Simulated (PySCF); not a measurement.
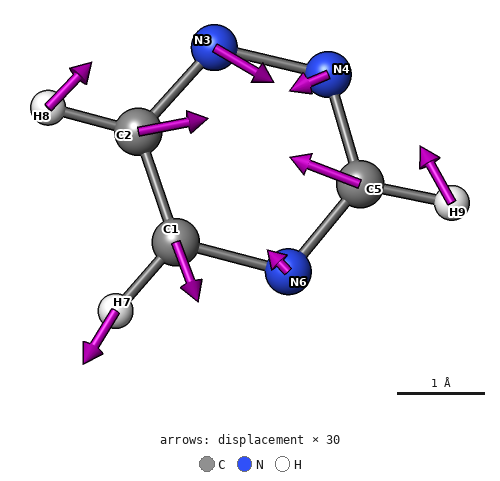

A relaxation of C$_{3}$H$_{3}$N$_{3}$. The starting structure is drawn; purple arrows show the displacements, 30 times their true length. The two geometries are superimposed by the best rigid fit.

A ball-and-stick model, seen at a tilt.

The start comes from MMFF94s.

Theory: PBE0-D3(BJ)/def2-SVP geometry optimisation, gas phase in PySCF. 

Describe the change and its energy.

The largest move after the best rigid fit is that of C5, 0.030 Å. Largest moves by element: C 0.030 Å, N 0.027 Å, H 0.026 Å. Some distances before and after: N3–N4 1.355 → 1.316 Å, C1–N6 1.347 → 1.322 Å, C1–C2 1.375 → 1.397 Å, N4–C5 1.350 → 1.330 Å. Among the angles between lasting bonds that change: C2–C1–N6 122.6° → 120.3°, N6–C1–H7 116.0° → 118.1°. The energy falls by 0.108 eV in 7 geometry steps. Largest force component: 1.5 eV/Å at the start, 0.016 eV/Å at the end.

Cost: the PBE0-D3(BJ)/def2-SVP geometry optimisation behind this (9 atoms in its input) needed 28 s of wall time on one thread (processor not recorded).
